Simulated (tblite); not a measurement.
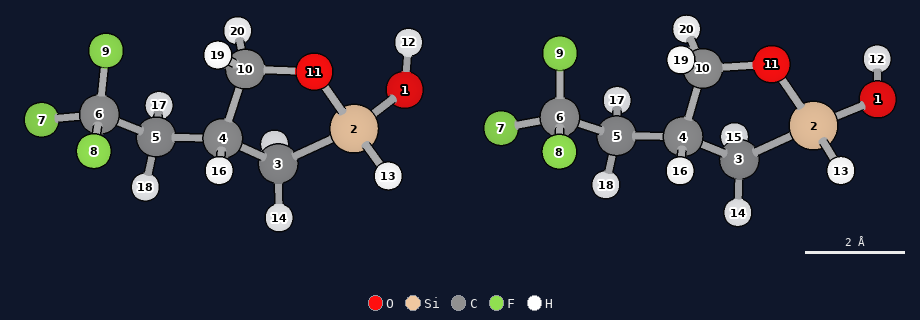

Two geometries of C₅H₉F₃O₂Si, drawn at one scale. One is the start of a relaxation, the other its converged end. Style: ball-and-stick. Shown at a tilt.

Computed with GFN2-xTB geometry optimisation, gas phase (tblite 0.8.0). 

> Which one is relaxed?

The right one is the relaxed one. H12 moves most after the best rigid fit: 0.51 Å. By element the largest moves are H 0.51 Å, O 0.44 Å, F 0.20 Å, Si 0.10 Å, C 0.10 Å. Among the contacts that change: Si2–O11 1.686 → 1.636 Å, C10–O11 1.440 → 1.403 Å, O1–Si2 1.645 → 1.616 Å, C4–C10 1.564 → 1.541 Å. Bond angles that change, for instance: O1–Si2–H13 112.8° → 103.6°, Si2–O1–H12 115.5° → 121.7°, O1–Si2–C3 114.3° → 120.4°. Among other motions, torsion angles change about O1–Si2 by about 40°, Si2–O11 by about 20°. After 81 geometry steps the energy has fallen by 0.194 eV. The run took 0.76 s on 1 thread of Arm Neoverse V1 (shared host).
